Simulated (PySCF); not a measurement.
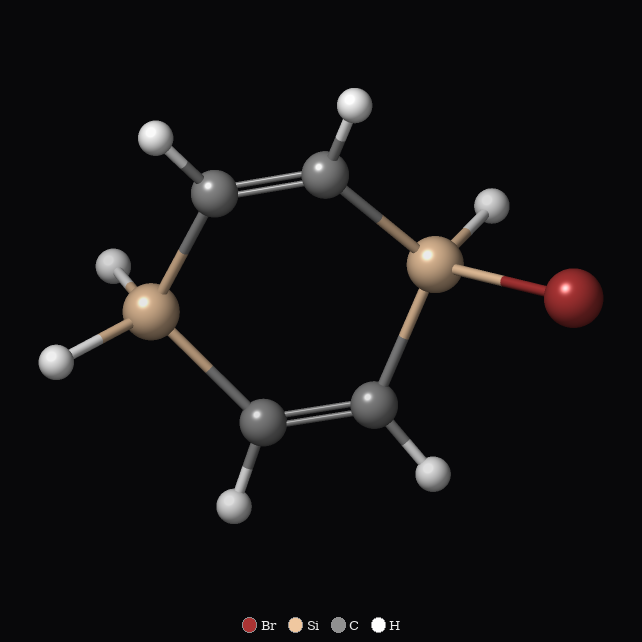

The geometry was computed by an optimisation with GFN2-xTB. No frequency run is at hand to confirm it as a minimum. Level of theory: CAM-B3LYP/def2-SVPD, gas phase (PySCF 2.14.0). Excitations: vertical, linear response.

Estimate the HOMO energy (Kohn–Sham orbital).

−9.26 eV.

Estimate the LUMO energy (Kohn–Sham orbital).

−0.25 eV.

What is the dipole moment?

2.17 D.

What is the lowest vertical singlet excitation?

5.55 eV.

The geometry is semi-empirical. Around Br, Si such bond lengths and angles can be off by a tenth of an ångström or more and by several degrees, and values that hang on the shape move with them.

The TDDFT CAM-B3LYP/def2-SVPD run behind this (14 atoms in its input) took 78 s of wall time on one thread of Arm Neoverse V1, with a peak memory of 0.98 GiB. The host was shared with other jobs, which can slow a run.
